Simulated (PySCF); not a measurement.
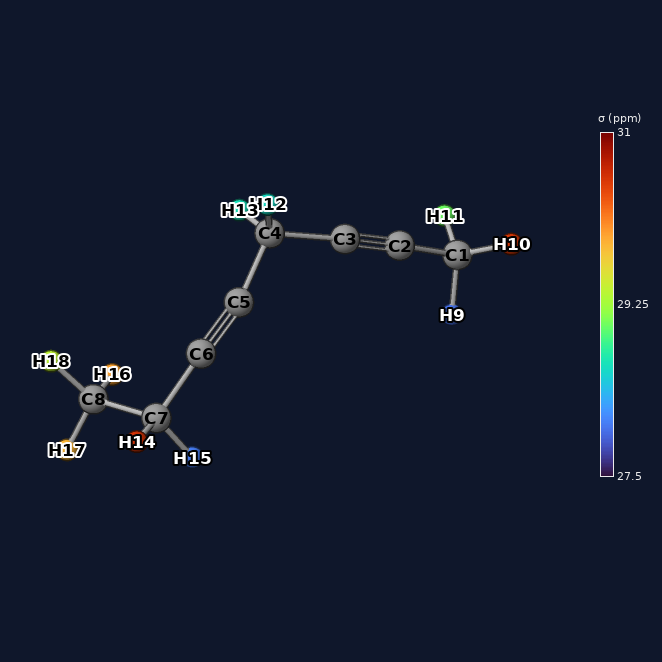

Atoms are coloured by their isotropic NMR shieldings (H only, the others grey). Geometry: a frame of a GFN2-xTB molecular-dynamics simulation, not a minimum. Level of theory: GIAO PBE0/pcSseg-1 NMR shielding, non-relativistic, gas phase (PySCF 2.14.0).

List the isotropic NMR shieldings of the H atoms.

```tsv
atom	σ (ppm)
H9	27.98
H10	30.50
H11	29.03
H12	28.58
H13	28.64
H14	30.55
H15	28.05
H16	29.95
H17	29.85
H18	29.40
```

The PBE0/pcSseg-1 NMR shielding run behind this (18 atoms in its input) took 63 s of wall time on one thread (processor not recorded).
